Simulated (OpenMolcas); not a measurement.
# BSiH5 (boranylsilane), step by step

Wanted: the energy (HF/ANO-RCC-MB), then the energy (CASSCF(2,2)/ANO-RCC-VDZP), then the energy along one coordinate (CASPT2(2,2)/ANO-RCC-VDZP), then the energy along one coordinate (SC-NEVPT2(2,2)/ANO-RCC-VDZP), then an energy scan (MC-PDFT[tPBE](2,2)/ANO-RCC-VDZP) of BSiH5 (boranylsilane). 

The results are computed with OpenMolcas 26.06.

### Step 1. The system as given

BSiH5: 7 atoms, total charge 0, spin state singlet. As SMILES, `B[SiH3]`. The coordinates come from a PBE0-D4/def2-TZVP relaxation.

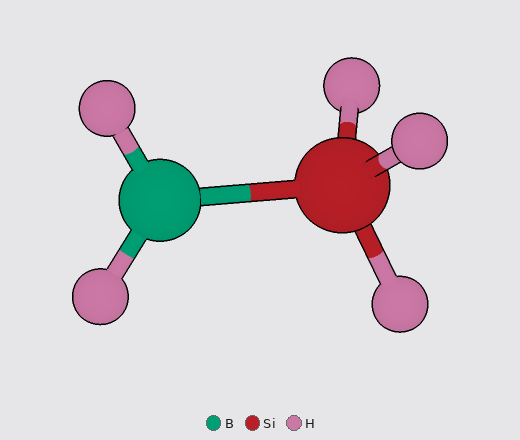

The structure, seen from a chosen angle (boron teal, silicon red, hydrogen pink).

### Step 2. A single-point energy at HF/ANO-RCC-MB (DKH2) (run 1)

Contents of coord.xyz:

```xyz
7

B     -0.043200    -1.189000     0.204300
Si     0.089100     0.785300    -0.148500
H     -1.126000    -1.690600     0.290100
H      0.906400    -1.902500     0.335400
H     -0.616000     1.093400    -1.427200
H     -0.623600     1.516700     0.939600
H      1.474500     1.318800    -0.239500
```

Contents of step1.input:

```
&GATEWAY
Coord=coord.xyz
Basis=ANO-RCC-MB
Group=NoSym
&SEWARD
&SCF
PrOrbitals=0
&LOCALISATION
Occupied
Freeze
Pipek-Mezey
&LOCALISATION
FileOrb=$Project.LocOrb
Virtual
Pipek-Mezey
```

Launch:

```console
$ export MOLCAS_MEM=1860
$ pymolcas step1.input > step1.log
```

The log of the run, cut to the lines that bear on the results:

```text
--- Start Module: gateway ---
[...]
--- Stop Module: gateway /rc=_RC_ALL_IS_WELL_ ---
[...]
      Basis functions           19
[...]
       Convergence after   7 Iterations
[...]
::    Total SCF energy                               -316.9840623468
[...]
      Total spin, S                                     0.0000000000
[...]
      Total electronic charge=   24.000000
      Total            charge=   -0.000000
[...]
      Dipole Moment (debye):
      Origin of the operator (angstrom)=    0.0462    0.2094   -0.0456
                   X= -2.1934E-02               Y= -2.0252E-01               Z=  3.6200E-02           Total=  2.0689E-01
      Quadrupole Moment (debye*angstrom):
[...]
--- Start Module: localisation ---
[...]
--- Stop Module: localisation /rc=_RC_ALL_IS_WELL_ ---
--- Start Module: localisation ---
[...]
--- Stop Module: localisation /rc=_RC_ALL_IS_WELL_ ---
[...]
```

It took 3.3 s on 1 thread of Intel Xeon Platinum 8259CL at 2.50GHz (Skylake/Cascade Lake), shared host; peak memory 0.37 GiB.

### Step 3. A single-point energy at CASSCF(2,2)/ANO-RCC-VDZP (DKH2) (run 2)

coord.xyz is that of step 2.

Contents of step2.input:

```
* BH5Si CASSCF
&GATEWAY
COORD=coord.xyz
BASIS=ANO-RCC-MB
GROUP=NoSym
&SEWARD
&RASSCF
FILEORB=$CurrDir/step1.LocOrb
ALTER=2
1 7 12
1 13 16
SPIN=1
NACTEL=2 0 0
INACTIVE=11
RAS2=2
ORBLISTING=Nothing
>>> COPY $Project.RunFile RUNFIL1
>>> COPY $Project.RasOrb INPORB
&GATEWAY
COORD=coord.xyz
BASIS=ANO-RCC-VDZP
GROUP=NoSym
&SEWARD
>>> COPY $Project.RunFile RUNFIL2
&EXPBAS
&RASSCF
FILEORB=$Project.ExpOrb
SPIN=1
NACTEL=2 0 0
INACTIVE=11
RAS2=2
ORBLISTING=Nothing
```

Launch:

```console
$ export MOLCAS_MEM=1860
$ pymolcas step2.input > step2.log
```

The log of the run, cut to the lines that bear on the results:

```text
--- Start Module: gateway ---
[...]
      Basis functions           19
[...]
      Number of active orbitals                  2
[...]
      Spin quantum number                      0.0
[...]
      Active orbitals                            2
[...]
      Number of CSFs                             3
[...]
      Number of root(s) required                 1
[...]
      Convergence after  9 iterations
[...]
      printout of CI-coefficients larger than  0.05 for root  1
      energy=    -316.998343
      conf/sym  11     Coeff  Weight
             1  20   0.99343 0.98690
             3  02  -0.11445 0.01310
      Natural orbitals and occupation numbers for root  1
      sym 1:   1.973804   0.026196
      ************************************************************************************************************************
      *                                                    Final results                                                     *
[...]
::    RASSCF root number  1 Total energy:   -316.99834309
[...]
      Basis functions           57
[...]
      Convergence after 13 iterations
[...]
::    RASSCF root number  1 Total energy:   -317.12464734
[...]
      Total electronic charge=   24.000000
      Total            charge=   -0.000000
[...]
```

It took 11 s on 1 thread of Intel Xeon Platinum 8259CL at 2.50GHz (Skylake/Cascade Lake), shared host; peak memory 0.4 GiB.

### Step 4. The energy along one coordinate at CASPT2(2,2)/ANO-RCC-VDZP (DKH2, ipea shift 0.25 Eh, pt2 variant SS) (run 3)

Contents of step3.input:

```
>>> EXPORT MOLCAS_PRINT=2
>>> COPY $CurrDir/step2.RasOrb $Project.RasOrb
>>> ForEach K in (1, 2, 3, 4, 5, 6, 7, 8, 9)

&GATEWAY
 Coord
 $CurrDir/point$K.xyz
 Basis
 ANO-RCC-VDZP
 Group
 NoSym

&SEWARD

&RASSCF
 FileOrb
 $Project.RasOrb
 Spin
 1
 Nactel
 2 0 0
 Inactive
 11
 Ras2
 2
 OrbListing
 Nothing

&CASPT2
 Imaginary
 0.2
 Frozen
 6
>>> EndDo
```

Launch:

```console
$ export MOLCAS_MEM=1860
$ pymolcas step3.input > step3.log
```

The log of the run:

```text
--- Start Module: gateway ---

                                              &GATEWAY

                       available to each process: 1.9 GB of memory, 1 thread

++    Symmetry information:
      ---------------------

                    Character Table for C1

                             E
                    a        1  x, y, xy, Rz, z, xz, Ry, yz, Rx, I
--

++    Basis set information:
      ----------------------

      Basis set label: B.ANO-RCC...3S2P1D.

      Electronic valence basis set:
      ------------------
      Associated Effective Charge   5.000000 au
      Associated Actual Charge      5.000000 au
      Nuclear Model: Point charge

      Shell  nPrim  nBasis  Cartesian Spherical Contaminant
         s      14       3        X
         p       9       2        X
         d       5       1                 X

      Basis set label: SI.ANO-RCC...4S3P1D.

      Electronic valence basis set:
      ------------------
      Associated Effective Charge  14.000000 au
      Associated Actual Charge     14.000000 au
      Nuclear Model: Point charge

      Shell  nPrim  nBasis  Cartesian Spherical Contaminant
         s      17       4        X
         p      12       3        X
         d       5       1                 X

      Basis set label: H.ANO-RCC...2S1P.

      Electronic valence basis set:
      ------------------
      Associated Effective Charge   1.000000 au
      Associated Actual Charge      1.000000 au
      Nuclear Model: Point charge

      Shell  nPrim  nBasis  Cartesian Spherical Contaminant
         s       8       2        X
         p       4       1        X
--

++    Molecular structure info:
      -------------------------

                    ************************************************
                    **** Cartesian Coordinates / bohr, angstrom ****
                    ************************************************

     Center  Label                x              y              z                     x              y              z
        1      B1              -0.214998      -2.188611       0.144218             -0.113772      -1.158163       0.076317
        2      SI2              0.035013       1.542275      -0.522477              0.018528       0.816137      -0.276483
        3      H3              -2.261193      -3.136498       0.306357             -1.196572      -1.659763       0.162117
        4      H4               1.579486      -3.536930       0.391961              0.835828      -1.871663       0.207417
        5      H5              -1.164071       2.066227      -2.697017             -0.616000       1.093400      -1.427200
        6      H6              -1.311795       2.924421       1.533734             -0.694172       1.547537       0.811617
        7      H7               2.653039       2.550444      -0.694442              1.403928       1.349637      -0.367483

                    ***************************************
                    *    InterNuclear Distances / bohr    *
                    ***************************************

               1 B1            2 SI2           3 H3            4 H4            5 H5            6 H6
    1 B1       0.000000
    2 SI2      3.798223        0.000000
    3 H3       2.260906        5.277352        0.000000
    4 H4       2.258211        5.387015        3.862446        0.000000
    5 H5       5.203556        2.537903        6.106740        6.961628        0.000000
    6 H6       5.410805        2.819968        6.256400        7.170231        4.319441        0.000000
    7 H7       5.602467        2.810701        7.582387        6.276059        4.337638        4.563391

               7 H7
    7 H7       0.000000

                    *******************************************
                    *    InterNuclear Distances / angstrom    *
                    *******************************************

               1 B1            2 SI2           3 H3            4 H4            5 H5            6 H6
    1 B1       0.000000
    2 SI2      2.009933        0.000000
    3 H3       1.196420        2.792654        0.000000
    4 H4       1.194994        2.850685        2.043919        0.000000
    5 H5       2.753604        1.343000        3.231547        3.683935        0.000000
    6 H6       2.863275        1.492263        3.310745        3.794323        2.285750        0.000000
    7 H7       2.964698        1.487359        4.012426        3.321148        2.295379        2.414843

               7 H7
    7 H7       0.000000

                    **************************************
                    *    Valence Bond Angles / degree    *
                    **************************************
                          Atom centers                 Phi
                      3 H3       1 B1       4 H4       117.45
                      5 H5       2 SI2      6 H6       107.33
                      5 H5       2 SI2      7 H7       108.28
                      6 H6       2 SI2      7 H7       108.28
--

            Nuclear Potential Energy             48.18435897 au

--- Stop Module: gateway /rc=_RC_ALL_IS_WELL_ ---

--- Start Module: seward ---

                                              &SEWARD

                       available to each process: 1.9 GB of memory, 1 thread

[... 132 lines left out ...]
      Convergence after 12 iterations
[... 12 lines left out ...]
      conf/sym  11     Coeff  Weight
[... 14 lines left out ...]
      RASSCF energy for state  1                   -317.11356977
[... 42 lines left out ...]
      Dipole Moment (debye):
[... 106 lines left out ...]
      Imaginary shift                            0.20
[... 51 lines left out ...]
      Total energy:            -317.2934621423
[... 276 lines left out ...]
                                         RASSCF iterations: Energy and convergence statistics
[... 21 lines left out ...]
      energy=    -317.124643
[... 11 lines left out ...]
++    Final optimization conditions:
[... 17 lines left out ...]
      Von Neumann Entropy (Root   1) =  0.07796
[... 93 lines left out ...]
 ###    WARNING: User changed nr of frozen orbitals.                         ###
[... 88 lines left out ...]
      Reference energy:        -317.1246427785
[... 209 lines left out ...]
      Nuclear repulsion energy =   47.04759814
[... 89 lines left out ...]
      printout of CI-coefficients larger than  0.05 for root  1
[... 9 lines left out ...]
      *                                                    Final results                                                     *
[... 19 lines left out ...]
::    RASSCF root number  1 Total energy:   -317.12048967
[... 82 lines left out ...]
      Spin density orbitals for root   1 are written to the SPDORB.1 file
[... 98 lines left out ...]
  FINAL CASPT2 RESULT:
[... 25 lines left out ...]
::    CASPT2 Root  1     Total energy:   -317.29818822
[... 272 lines left out ...]
      Note: transformation to natural orbitals
[... 8 lines left out ...]
      Natural orbitals and occupation numbers for root  1
[... 20 lines left out ...]
      Final state energy(ies):
[... 82 lines left out ...]
      Natural orbitals for root   1 are written to the RASORB.1 file
[... 72 lines left out ...]
 Compute H0 matrices for state    1
[... 33 lines left out ...]
      Reference weight:           0.92726
[... 282 lines left out ...]
      Convergence after 11 iterations
[... 12 lines left out ...]
      conf/sym  11     Coeff  Weight
[... 14 lines left out ...]
      RASSCF energy for state  1                   -317.07021487
[... 42 lines left out ...]
      Dipole Moment (debye):
[... 104 lines left out ...]
      Imaginary shift                            0.20
[... 49 lines left out ...]
      Total energy:            -317.2450211593
[... 274 lines left out ...]
                                         RASSCF iterations: Energy and convergence statistics
[... 21 lines left out ...]
      energy=    -317.036740
[... 11 lines left out ...]
++    Final optimization conditions:
[... 17 lines left out ...]
      Von Neumann Entropy (Root   1) =  0.46074
[... 91 lines left out ...]
 ###    WARNING: User changed nr of frozen orbitals.                         ###
[... 87 lines left out ...]
      Reference energy:        -317.0367395054
[... 209 lines left out ...]
      Nuclear repulsion energy =   44.57754310
[... 89 lines left out ...]
      printout of CI-coefficients larger than  0.05 for root  1
[... 9 lines left out ...]
      *                                                    Final results                                                     *
[... 19 lines left out ...]
::    RASSCF root number  1 Total energy:   -317.01144403
[... 80 lines left out ...]
      Spin density orbitals for root   1 are written to the SPDORB.1 file
[... 96 lines left out ...]
  FINAL CASPT2 RESULT:
[... 25 lines left out ...]
::    CASPT2 Root  1     Total energy:   -317.18446798
[... 272 lines left out ...]
      Note: transformation to natural orbitals
[... 8 lines left out ...]
      Natural orbitals and occupation numbers for root  1
[... 20 lines left out ...]
      Final state energy(ies):
[... 82 lines left out ...]
      Natural orbitals for root   1 are written to the RASORB.1 file
[... 72 lines left out ...]
 Compute H0 matrices for state    1
[... 32 lines left out ...]
      Reference weight:           0.92601
[... 282 lines left out ...]
      Convergence after 11 iterations
[... 12 lines left out ...]
      conf/sym  11     Coeff  Weight
[... 14 lines left out ...]
      RASSCF energy for state  1                   -316.99368150
[... 42 lines left out ...]
      Dipole Moment (debye):
[... 11 lines left out ...]
      LoProp population analysis for root number:  1
      -----------------------------------------------

++    LoProp analysis:
      ----------------

++    Static properties:
      ------------------

      LoProp Charges per center

                   B1       SI2      H3       H4       H5       H6       H7
      Nuclear      5.0000  14.0000   1.0000   1.0000   1.0000   1.0000   1.0000
      Electronic  -5.1176 -13.6725  -0.9960  -0.9938  -1.0020  -1.1050  -1.1132

      Total       -0.1176   0.3275   0.0040   0.0062  -0.0020  -0.1050  -0.1132
--

      Natural Bond Order analysis for root number:  1

++    Natural Bond Order analysis
      ---------------------------
      Based on LoProp computed density
      -------------------------------------------------------------------------------------
      Atom A       Atom B       Bond Order
      -------------------------------------------------------------------------------------
      NBO located      0.993 non-bonded electrons on atom B1
      NBO located      1.004 non-bonded electrons on atom SI2
      NBO located      0.999 non-bonded electrons on atom SI2
      NBO located      1.000 non-bonded electrons on atom SI2
      NBO located      1.000 non-bonded electrons on atom SI2
      NBO located      1.000 non-bonded electrons on atom SI2
      The remaining    8.003 electrons are to be considered as diffuse
--

--

      Average orbitals are written to the RASORB file
      Natural orbitals for root   1 are written to the RASORB.1 file
      Spin density orbitals for root   1 are written to the SPDORB.1 file

--- Stop Module: rasscf /rc=_RC_ALL_IS_WELL_ ---
--- Module rasscf spent 1 second ---

--- Start Module: caspt2 ---

                                              &CASPT2

                       available to each process: 1.9 GB of memory, 1 thread

 ###############################################################################
 ###    WARNING: User changed nr of frozen orbitals.                         ###
 ###############################################################################

++    Wave function specifications:
      -----------------------------

      Number of closed shell electrons          10
      Number of electrons in active shells       2
      Max number of holes in RAS1 space          0
      Max number of electrons in RAS3 space      0
      Number of inactive orbitals                5
      Number of active orbitals                  2
      Number of secondary orbitals              44
      Spin quantum number                      0.0
      State symmetry                             1
      Number of CSFs                             3
      Number of CASSCF root(s) available         1
      CASPT2 state passed to geometry opt.       1
      A file JOBMIX will be created
      This is a CASSCF or RASSCF reference function
--

++    Orbital specifications:
      -----------------------

      Symmetry species                           1
                                                 a
      Frozen orbitals                            6
      Inactive orbitals                          5
      Active orbitals                            2
      Secondary orbitals                        44
      Deleted orbitals                           0
      Number of basis functions                 57
--

++    CASPT2 specifications:
      ----------------------

      Type of calculation                        SS-CASPT2
      Fock operator                              state-specific
      IPEA shift                                 0.25
      Real shift                                 0.00
      Imaginary shift                            0.20
      The input orbitals will be transformed to quasi-canonical
--

--------------------------------------------------------------------------------
 Estimated memory requirements:
  POLY3 :                   250070
  RHS:                      275005
  SIGMA :                   289600
  PRPCTL:                        0
 Available workspace:    232488966

++ CASPT2 computation for group   1

********************************************************************************
 Multi-State initialization phase begins for group   1
--------------------------------------------------------------------------------
********************************************************************************
 Compute H0 matrices for state    1
--------------------------------------------------------------------------------
--------------------------------------------------------------------------------
 H0 matrices have been computed.

********************************************************************************
  CASPT2 EQUATION SOLUTION
--------------------------------------------------------------------------------

  Total nr of CASPT2 parameters:
   Before reduction:       51993
   After  reduction:       47853

 Variance of |WF0>:       0.4228857572

 The contributions to the second order correlation energy in atomic units.
-----------------------------------------------------------------------------------------------------------------------------
  IT.      VJTU        VJTI        ATVX        AIVX        VJAI        BVAT        BJAT        BJAI        TOTAL       RNORM
-----------------------------------------------------------------------------------------------------------------------------
   1     0.000000   -0.000013    0.000000   -0.003519   -0.005059   -0.000074   -0.020323   -0.141792   -0.170780    0.000949
   2     0.000000   -0.000013    0.000000   -0.003556   -0.005062   -0.000074   -0.020332   -0.141799   -0.170836    0.000096
   3     0.000000   -0.000013    0.000000   -0.003557   -0.005062   -0.000074   -0.020332   -0.141798   -0.170835    0.000009
-----------------------------------------------------------------------------------------------------------------------------

  FINAL CASPT2 RESULT:

      Reference energy:        -316.9936815023
      E2 (Non-variational):      -0.1708349289
      Shift correction:          -0.0017309795
      E2 (Variational):          -0.1725659085
      Total energy:            -317.1662474107
      Residual norm:              0.0000009663
      Reference weight:           0.92604

      Contributions to the CASPT2 correlation energy
      Active & Virtual Only:         -0.0000737042
      One Inactive Excited:          -0.0238884217
      Two Inactive Excited:          -0.1468728030

++ Denominators, etc.
--------------------------------------------------------------------------------------------------------------
 Report on small energy denominators, large coefficients, and large energy contributions.
CASE  SYMM ACTIVE-MIX  NON-ACTIVE INDICES          DENOMINATOR     RHS VALUE       COEFFICIENT     CONTRIBUTION
--

   (Skipping property calculation,
    use PROP keyword to activate)
--

  Total CASPT2 energies:
::    CASPT2 Root  1     Total energy:   -317.16624741

  A NEW JOBIPH FILE NAMED 'JOBMIX' IS PREPARED.
********************************************************************************
--- Stop Module: caspt2 /rc=_RC_ALL_IS_WELL_ ---

>>> END FOREACH

.##################.
.# Happy landing! #.
.##################.

    Timing: Wall=69.65 User=61.27 System=7.41
```

Run time: 71 s. Hardware: 1 thread of Intel Xeon Platinum 8259CL at 2.50GHz (Skylake/Cascade Lake), shared host; peak memory 0.41 GiB.

The scan, from its lowest point:

```
H5–Si2 (Å)  energy (kJ/mol)
     1.343             26.0
     1.492              0.0
     1.642             13.6
     1.865             67.0
     2.164            153.2
     2.537            244.3
     2.985            312.2
     3.582            348.9
     4.477            360.0
```

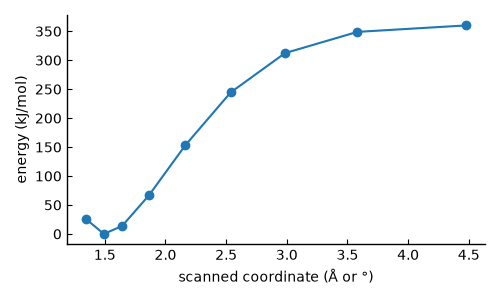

Energy along the scan.

[end of part 1 of 3]
